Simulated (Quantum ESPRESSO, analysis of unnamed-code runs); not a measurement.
**Si (Fd-3m):Se_Si, the line between charges +1/0 (Quantum ESPRESSO)**

How strongly does a change of charge (+1/0) at Se_Si couple to the lattice of Si (Fd-3m)? Model: a cell of 64 host atoms with 1 Si taken out and 1 Se put in.

Program: Quantum ESPRESSO 7.5. Level of theory: Quantum ESPRESSO plane-wave DFT, PBE, GBRV 1.5 PBE potentials; two charge states of a defect supercell and the line between their minima. Results are calculated unless marked as measured.

## 1. Starting point

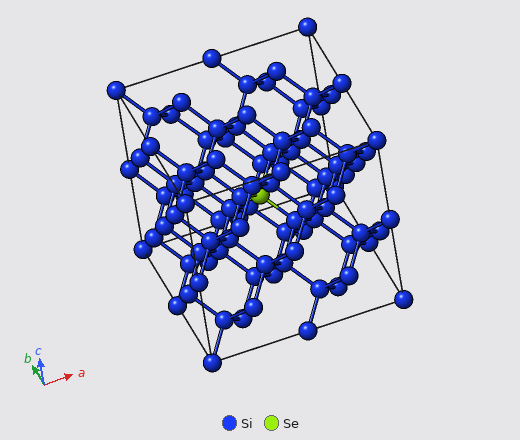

Start, viewed from a free direction; silicon blue, selenium green. Bonds to atoms that aren't drawn are left out. Some periodic images of atoms are drawn too.

The cell holds 64 atoms: 63 Si and 1 Se. Cell: a = 10.936 Å, b = 10.936 Å, c = 10.936 Å, α = 90.0°, β = 90.0°, γ = 90.0°. It derives from Si. Nearest the centre at fractional (0.500, 0.500, 0.500): Se57 at 0.03 Å, Si38 at 2.34 Å, Si61 at 2.38 Å, Si23 at 2.38 Å, Si16 at 2.39 Å, Si51 at 3.85 Å, Si27 at 3.86 Å, Si19 at 3.86 Å. The cell carries charge +1.

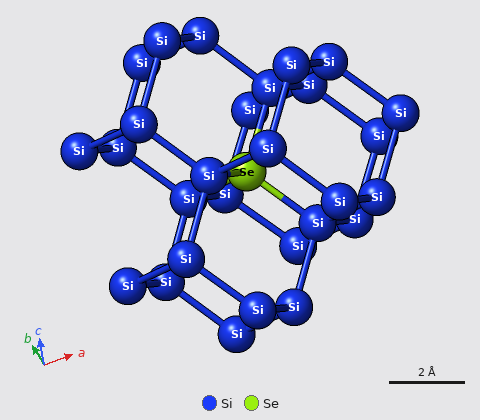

The atoms within 5 Å of the centre.

The host's cell was relaxed beforehand at this level; the supercell's shortest repeat is 10.9 Å, and it is sampled at the zone centre.

## 2. Relaxation at charge +1

Each charge is relaxed from slightly displaced atoms, without symmetry and at a held total moment; a net charge is offset by a uniform background.

Contents of pw.in:

```
&CONTROL
  calculation = 'relax'
  prefix = 'pwscf'
  outdir = './tmp'
  pseudo_dir = './pseudo'
  tprnfor = .true.
  disk_io = 'low'
  nstep = 90
  forc_conv_thr = 0.00047
  etot_conv_thr = 0.0001
/
&SYSTEM
  ibrav = 0
  nat = 64
  ntyp = 2
  ecutwfc = 45
  ecutrho = 360
  nbnd = 137
  occupations = 'smearing'
  smearing = 'fd'
  degauss = 0.00073499
  nspin = 2
  starting_magnetization(1) = 0.125
  starting_magnetization(2) = 0.0833
  tot_magnetization = 1
  tot_charge = 1
  nosym = .true.
/
&ELECTRONS
  conv_thr = 6d-08
  electron_maxstep = 100
  mixing_beta = 0.3
/
&IONS
  ion_dynamics = 'bfgs'
/
ATOMIC_SPECIES
Si    28.0850 si_pbe_v1.uspp.F.UPF
Se    78.9710 se_pbe_v1.uspp.F.UPF
CELL_PARAMETERS angstrom
  10.9364689377    0.0000000000    0.0000000000
   0.0000000000   10.9364689377    0.0000000000
   0.0000000000    0.0000000000   10.9364689377
ATOMIC_POSITIONS angstrom
Si    -0.0051319579   -0.0171586444   -0.0016081500
Si     0.0237027903    2.7413400879    2.7453565470
Si     2.7246673323   -0.0307634865    2.7264196897
Si     2.7304775007    2.7349062631   -0.0160031267
Si     1.3757837856    1.3672960249    1.3995176501
Si     1.3609314253    4.1071444309    4.1129280287
Si     4.1110043908    1.3834283916    4.1177000411
Si     4.1062269462    4.1200734695    1.3500767876
Si     0.0078818048    0.0182032727    5.4810433741
Si     0.0059111237    2.7413536112    8.2060669305
Si     2.7330362369   -0.0019261640    8.1950076498
Si     2.7365436847    2.7424027413    5.4723636596
Si     1.3481047433    1.3557472813    6.8421451469
Si     1.3599054529    4.1143437199    9.5812181520
Si     4.1163568691    1.3584213855    9.5711504997
Si     4.0817029456    4.1028882930    6.8525770342
Si    -0.0095191808    5.4856407728    0.0076556007
Si     0.0108407783    8.1951298349    2.7347994513
Si     2.7551341127    5.4700494178    2.7252137073
Si     2.7498044229    8.2197841980    0.0057410653
Si     1.3567815614    6.8286893893    1.3799567411
Si     1.3485569323    9.5632709338    4.1072925245
Si     4.0960320601    6.8423284417    4.0995661000
Si     4.0755926827    9.5651772966    1.3616335235
Si     0.0183460676    5.4734044918    5.4872121396
Si     0.0090948177    8.2199577088    8.2145714711
Si     2.7412844393    5.4634163913    8.1970468694
Si     2.7442528437    8.2156107583    5.4299515296
Si     1.3384599451    6.8412270006    6.8428279582
Si     1.3637392768    9.5793088115    9.5428698340
Si     4.0977107859    6.8170943647    9.5777601293
Si     4.1253181221    9.5796122538    6.8404374635
Si     5.4669375442    0.0033194415    0.0034649145
Si     5.4602125283    2.7550507424    2.7177045945
Si     8.1813250292   -0.0260140036    2.7283998818
Si     8.1822465312    2.7381921610    0.0100187872
Si     6.8275235063    1.3751218348    1.3613650461
Si     6.8229671536    4.1191125938    4.1134562027
Si     9.5719011952    1.3640723412    4.1213938480
Si     9.5834939007    4.1214443854    1.3669316261
Si     5.4752122867    0.0171343844    5.4528430259
Si     5.4705435223    2.7287379396    8.2205736841
Si     8.2129377142   -0.0076279447    8.2395959772
Si     8.2122036289    2.7271649683    5.4510165160
Si     6.8385188043    1.3472729307    6.8258996700
Si     6.8352043632    4.0969276901    9.5841571687
Si     9.5631873259    1.3641774675    9.5891151379
Si     9.5916824249    4.1202093190    6.8160077015
Si     5.4852020475    5.4703882344    0.0021988058
Si     5.4435524870    8.2241516695    2.7330629771
Si     8.1860345363    5.4763784830    2.7354292714
Si     8.1711693204    8.1812378944    0.0111493160
Si     6.8587752225    6.8273501986    1.3804747567
Si     6.8534559575    9.5751834802    4.1163215209
Si     9.5768730987    6.8269268247    4.0979258583
Si     9.5700619146    9.5681389200    1.3773699702
Se     5.4677355035    5.4945627729    5.4576934309
Si     5.5013617025    8.2016258925    8.2179817300
Si     8.2119869957    5.4519735937    8.1979410762
Si     8.2198210543    8.1851355252    5.4455158742
Si     6.8309460084    6.8430880678    6.8453080162
Si     6.8209122232    9.5776942060    9.5709593928
Si     9.5677907754    6.8492577221    9.5687389313
Si     9.5539494254    9.5519942959    6.8655434077
K_POINTS gamma
```

The run is started by

```console
$ OMP_NUM_THREADS=1 mpirun -n 4 pw.x -in pw.in > pw.out
```

Log:

```text
[shortened: banners, details of potentials and solvers, and blank lines are left out]
     gamma-point specific algorithms are used
     bravais-lattice index     =            0
     lattice parameter (alat)  =      20.6669  a.u.
     unit-cell volume          =    8827.3017 (a.u.)^3
     number of atoms/cell      =           64
     number of atomic types    =            2
     number of electrons       =       257.00 (up: 129.00, down: 128.00)
     number of Kohn-Sham states=          137
     kinetic-energy cutoff     =      45.0000  Ry
     charge density cutoff     =     360.0000  Ry
     scf convergence threshold =      6.0E-08
     mixing beta               =       0.3000
     number of iterations used =            8  plain     mixing
     energy convergence thresh.=      1.0E-04
     force convergence thresh. =      4.7E-04
     Exchange-correlation= SLA  PW   PBE  PBE
                           (   1   4   3   4   0   0   0)
     nstep                     =           90
     crystal axes: (cart. coord. in units of alat)
               a(1) = (   1.000000   0.000000   0.000000 )
               a(2) = (   0.000000   1.000000   0.000000 )
               a(3) = (   0.000000   0.000000   1.000000 )
     PseudoPot. # 1 for Si read from file:
     si_pbe_v1.uspp.F.UPF
     Pseudo is Ultrasoft + core correction, Zval =  4.0
[...]
PseudoPot. # 2 for Se read from file:
     se_pbe_v1.uspp.F.UPF
     Pseudo is Ultrasoft + core correction, Zval =  6.0
[...]
atomic species   valence    mass     pseudopotential
     Si                4.00    28.08500     Si( 1.00)
     Se                6.00    78.97100     Se( 1.00)
     Starting magnetic structure
     atomic species   magnetization
     Si              0.125
     Se              0.083
     No symmetry found
     site n.     atom                  positions (alat units)
         1        Si     tau(   1) = (  -0.0004693  -0.0015689  -0.0001470  )
         2        Si     tau(   2) = (   0.0021673   0.2506604   0.2510277  )
         3        Si     tau(   3) = (   0.2491359  -0.0028129   0.2492962  )
         4        Si     tau(   4) = (   0.2496672   0.2500721  -0.0014633  )
[...]
number of k points=     1  Fermi-Dirac smearing, width (Ry)=  0.0007
                       cart. coord. in units 2pi/alat
        k(    1) = (   0.0000000   0.0000000   0.0000000), wk =   1.0000000
     Dense  grid:   509179 G-vectors     FFT dimensions: ( 125, 125, 125)
     Smooth grid:   180047 G-vectors     FFT dimensions: (  90,  90,  90)
     Generating pointlists ...
     new r_m :   0.0877 (alat units)  1.8125 (a.u.) for type    1
     new r_m :   0.0887 (alat units)  1.8340 (a.u.) for type    2
     starting charge     257.9576, renormalised to     257.0000
     Self-consistent Calculation
     iteration #  1     ecut=    45.00 Ry     beta= 0.30
     total energy              =    -647.95482231 Ry
     estimated scf accuracy    <       2.31457194 Ry
     total magnetization       =     1.00 Bohr mag/cell
     absolute magnetization    =     1.35 Bohr mag/cell
     iteration #  2     ecut=    45.00 Ry     beta= 0.30
     total energy              =    -648.01025009 Ry
     estimated scf accuracy    <       0.90616891 Ry
     total magnetization       =     1.00 Bohr mag/cell
[...]
[... 106 further cycles ...]
[...]
iteration #  6     ecut=    45.00 Ry     beta= 0.30
     total energy              =    -648.13574831 Ry
     estimated scf accuracy    <          1.1E-09 Ry
     total magnetization       =     1.00 Bohr mag/cell
     absolute magnetization    =     1.21 Bohr mag/cell
     iteration #  7     ecut=    45.00 Ry     beta= 0.30
     Magnetic moment per site  (integrated on atomic sphere of radius R)
     atom   1 (R=0.088)  charge=  1.7508  magn=  0.0002
     atom   2 (R=0.088)  charge=  1.7541  magn= -0.0003
     atom   3 (R=0.088)  charge=  1.7541  magn= -0.0003
     atom   4 (R=0.088)  charge=  1.7543  magn= -0.0003
[...]
End of self-consistent calculation
 ------ SPIN UP ------------
          k = 0.0000 0.0000 0.0000 ( 22513 PWs)   bands (ev):
    -8.3152  -5.6855  -4.7661  -4.7659  -4.7652  -4.6879  -4.6875  -4.4251
    -3.8829  -3.8824  -3.8820  -3.7723  -3.7715  -3.7710  -3.7666  -3.7665
    -3.7660  -3.7168  -3.7159  -3.4938  -3.4936  -3.4931  -3.4799  -2.7021
    -1.8013  -1.8009  -1.8002  -1.7291  -1.7288  -1.5687  -1.5682  -1.5680
[...]
7.0830
 ------ SPIN DOWN ----------
          k = 0.0000 0.0000 0.0000 ( 22513 PWs)   bands (ev):
    -8.2764  -5.6738  -4.7414  -4.7413  -4.7409  -4.6800  -4.6795  -4.4182
    -3.8471  -3.8468  -3.8467  -3.7643  -3.7635  -3.7630  -3.7574  -3.7573
    -3.7568  -3.7081  -3.7071  -3.4857  -3.4855  -3.4850  -3.4697  -2.6538
    -1.7633  -1.7627  -1.7618  -1.7225  -1.7222  -1.5630  -1.5626  -1.5621
[...]
7.1396
     the spin up/dw Fermi energies are     6.2612    6.1080 ev
!    total energy              =    -648.13574831 Ry
     estimated scf accuracy    <          2.3E-10 Ry
     smearing contrib. (-TS)   =      -0.00000071 Ry
     internal energy E=F+TS    =    -648.13574761 Ry
     The total energy is F=E-TS. E is the sum of the following terms:
     one-electron contribution =     157.04430170 Ry
     hartree contribution      =      38.59555470 Ry
     xc contribution           =    -300.21837427 Ry
     ewald contribution        =    -543.55722975 Ry
     total magnetization       =     1.00 Bohr mag/cell
     absolute magnetization    =     1.21 Bohr mag/cell
     convergence has been achieved in   7 iterations
     Forces acting on atoms (cartesian axes, Ry/au):
     atom    1 type  1   force =    -0.00013555    0.00002785   -0.00012061
     atom    2 type  1   force =    -0.00004477    0.00007237    0.00023215
     atom    3 type  1   force =     0.00011259   -0.00034194    0.00002454
     atom    4 type  1   force =     0.00016012    0.00023795    0.00003897
[...]
Total force =     0.002565     Total SCF correction =     0.000018
     Energy error            =      1.4E-05 Ry
     Gradient error          =      5.0E-04 Ry/Bohr
     number of scf cycles    =  14
     number of bfgs steps    =  13
     energy             old  =    -648.1357342074 Ry
     energy             new  =    -648.1357483133 Ry
     CASE: energy            _new < energy            _old
     new trust radius        =       0.0027946254 bohr
     new conv_thr            =       0.0000000006 Ry
ATOMIC_POSITIONS (angstrom)
Si               0.0025088359        0.0016953036        0.0033208313
Si              -0.0006748832        2.7345626172        2.7355937423
Si               2.7301679755       -0.0002782788        2.7367300192
Si               2.7305087667        2.7336114036       -0.0015856897
[...]
Generating pointlists ...
     Self-consistent Calculation
     iteration #  1     ecut=    45.00 Ry     beta= 0.30
     total energy              =    -648.13575899 Ry
     estimated scf accuracy    <       0.00000301 Ry
     total magnetization       =     1.00 Bohr mag/cell
     absolute magnetization    =     1.21 Bohr mag/cell
     iteration #  2     ecut=    45.00 Ry     beta= 0.30
     total energy              =    -648.13575907 Ry
     estimated scf accuracy    <       0.00000111 Ry
     total magnetization       =     1.00 Bohr mag/cell
[...]
iteration #  5     ecut=    45.00 Ry     beta= 0.30
     total energy              =    -648.13575917 Ry
     estimated scf accuracy    <          2.7E-09 Ry
     total magnetization       =     1.00 Bohr mag/cell
     absolute magnetization    =     1.21 Bohr mag/cell
     iteration #  6     ecut=    45.00 Ry     beta= 0.30
     Magnetic moment per site  (integrated on atomic sphere of radius R)
     atom   1 (R=0.088)  charge=  1.7513  magn=  0.0002
     atom   2 (R=0.088)  charge=  1.7541  magn= -0.0003
     atom   3 (R=0.088)  charge=  1.7540  magn= -0.0003
     atom   4 (R=0.088)  charge=  1.7542  magn= -0.0003
[...]
End of self-consistent calculation
 ------ SPIN UP ------------
          k = 0.0000 0.0000 0.0000 ( 22513 PWs)   bands (ev):
    -8.3162  -5.6854  -4.7661  -4.7659  -4.7652  -4.6876  -4.6871  -4.4261
    -3.8832  -3.8828  -3.8825  -3.7718  -3.7712  -3.7709  -3.7664  -3.7661
    -3.7660  -3.7164  -3.7155  -3.4936  -3.4934  -3.4931  -3.4805  -2.7025
    -1.8014  -1.8008  -1.8004  -1.7291  -1.7289  -1.5685  -1.5683  -1.5681
[...]
7.0833
 ------ SPIN DOWN ----------
          k = 0.0000 0.0000 0.0000 ( 22513 PWs)   bands (ev):
    -8.2774  -5.6737  -4.7414  -4.7413  -4.7409  -4.6796  -4.6791  -4.4192
    -3.8474  -3.8472  -3.8471  -3.7638  -3.7632  -3.7629  -3.7572  -3.7569
    -3.7569  -3.7076  -3.7067  -3.4855  -3.4853  -3.4850  -3.4704  -2.6542
    -1.7633  -1.7626  -1.7620  -1.7225  -1.7223  -1.5628  -1.5625  -1.5623
[...]
7.1399
     the spin up/dw Fermi energies are     6.2614    6.1080 ev
!    total energy              =    -648.13575917 Ry
     estimated scf accuracy    <          5.9E-10 Ry
     smearing contrib. (-TS)   =      -0.00000071 Ry
     internal energy E=F+TS    =    -648.13575846 Ry
     The total energy is F=E-TS. E is the sum of the following terms:
     one-electron contribution =     157.04296838 Ry
     hartree contribution      =      38.59618255 Ry
     xc contribution           =    -300.21848454 Ry
     ewald contribution        =    -543.55642484 Ry
     total magnetization       =     1.00 Bohr mag/cell
     absolute magnetization    =     1.21 Bohr mag/cell
     convergence has been achieved in   6 iterations
     Forces acting on atoms (cartesian axes, Ry/au):
     atom    1 type  1   force =    -0.00001737    0.00008446   -0.00005081
     atom    2 type  1   force =    -0.00030083    0.00008069    0.00028038
     atom    3 type  1   force =     0.00024611   -0.00031121    0.00024583
     atom    4 type  1   force =     0.00025390    0.00021224   -0.00000838
[...]
Total force =     0.002334     Total SCF correction =     0.000015
     Energy error            =      1.1E-05 Ry
     Gradient error          =      4.4E-04 Ry/Bohr
     bfgs converged in  15 scf cycles and  14 bfgs steps
     (criteria: energy <  1.0E-04 Ry, force <  4.7E-04 Ry/Bohr)
     End of BFGS Geometry Optimization
     Final energy             =    -648.1357591681 Ry
Begin final coordinates
ATOMIC_POSITIONS (angstrom)
Si               0.0025088359        0.0016953036        0.0033208313
Si              -0.0006748832        2.7345626172        2.7355937423
Si               2.7301679755       -0.0002782788        2.7367300192
Si               2.7305087667        2.7336114036       -0.0015856897
[...]
End final coordinates
   JOB DONE.
```

Elapsed: 24 min, on 4 MPI ranks of Arm Neoverse V1, shared host; peak memory 3.8 GiB; 1.6 h of CPU time.

The steps of the relaxation:

```tsv
step	energy less that of the first step (eV)
0	0.0000
1	-0.4522
2	-0.7447
3	-0.8990
4	-0.9256
5	-0.9509
6	-0.9589
7	-0.9620
8	-0.9640
9	-0.9647
10	-0.9651
11	-0.9654
12	-0.9656
13	-0.9658
14	-0.9660
```

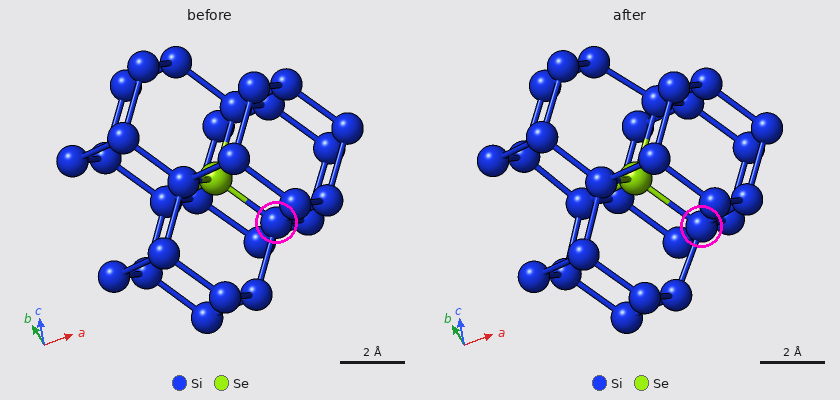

Before and after: the atoms that start within 5 Å of the centre. Si38, which moves most, is ringed if it is among them.

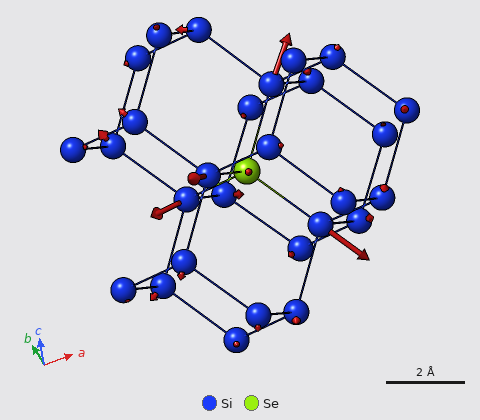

Displacements in the relaxation near the centre, exaggerated; the longest in the cell stands for 0.21 Å.

The atoms that moved most (Å):

```tsv
atom	dx	dy	dz	length
Si38	0.121	-0.127	-0.118	0.212
Si61	0.119	0.105	0.106	0.191
Si23	-0.109	0.109	-0.112	0.190
Si16	-0.092	-0.113	0.099	0.177
Si28	-0.029	0.008	0.059	0.067
Si58	-0.050	0.022	0.005	0.055
Si50	0.045	0.000	-0.016	0.048
Si27	-0.025	0.026	0.029	0.046
```

Levels next to the filling edge at the end (bands from 1, the run's own zero):

```tsv
spin	band	energy (eV)	filled by count
up	125	4.894	yes
up	126	5.987	yes
up	127	5.989	yes
up	128	5.989	yes
up	129	6.024	yes
up	130	6.764	no
up	131	6.764	no
up	132	6.765	no
up	133	6.859	no
up	134	6.859	no
down	124	4.902	yes
down	125	4.902	yes
down	126	5.995	yes
down	127	5.997	yes
down	128	5.997	yes
down	129	6.209	no
down	130	6.787	no
down	131	6.787	no
down	132	6.788	no
down	133	6.878	no
```

First to last step the energy falls by 0.966 eV; the largest move, 0.21 Å, is that of Si38.

(Part 1 of 2 ends here.)

[Logs are printed without paths, hosts, clocks, repeated set-up lines and the standing remarks that a program may print on its own settings, such as how far it seeks lower states.]

[Hosts, paths, dates, database ids (printed as entryN), source tags and the programs' standing remarks are cut or masked in the printed files.]
